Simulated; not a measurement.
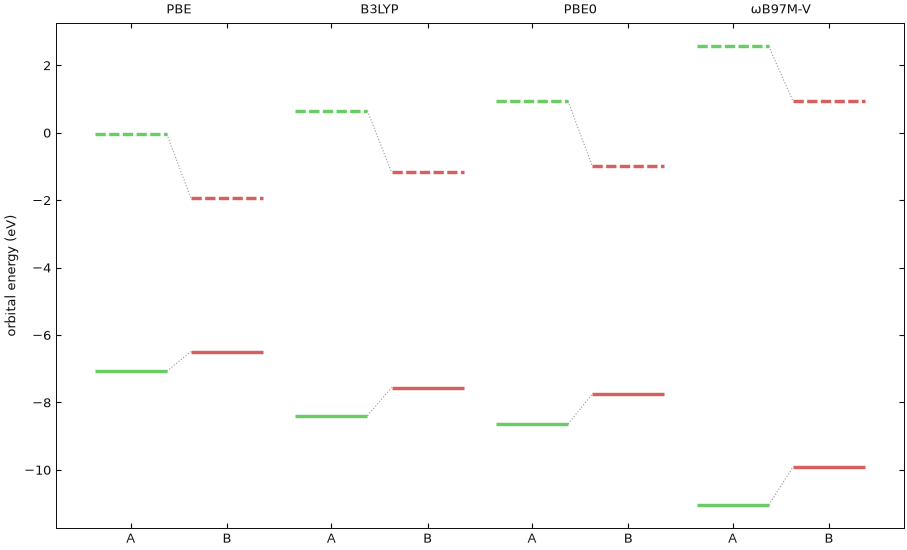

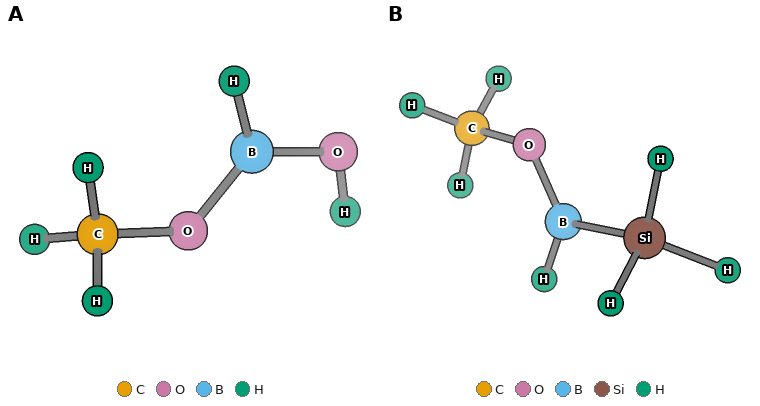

One change: A, CH₅BO₂ (SMILES COBO), becomes B, CH₇BOSi (SMILES COB[SiH3]). OH on B is replaced by SiH₃. HOMO (solid) and LUMO (dashed) computed in def2-TZVPP at PBE0-D4/def2-TZVP geometries, both minima by their frequencies, gas phase. Empty levels above zero depend strongly on the basis.

What does the change do to HOMO and LUMO?

PBE: the HOMO rises by 0.58 eV, the LUMO falls by 1.89 eV, and the separation goes from 7.03 to 4.56 eV. B3LYP: the HOMO rises by 0.84 eV, the LUMO falls by 1.83 eV, and the separation goes from 9.04 to 6.38 eV. PBE0: the HOMO rises by 0.89 eV, the LUMO falls by 1.91 eV, and the separation goes from 9.57 to 6.77 eV. ωB97M-V: the HOMO rises by 1.12 eV, the LUMO falls by 1.61 eV, and the separation goes from 13.60 to 10.87 eV.

Do the functionals agree on the effect?

They agree on the direction for both levels; the HOMO shift lies between 0.58 and 1.12 eV and the LUMO shift between −1.91 and −1.61 eV, while the separations themselves differ by up to 6.6 eV between functionals.

Known limits of this run: one conformer of each flexible molecule.
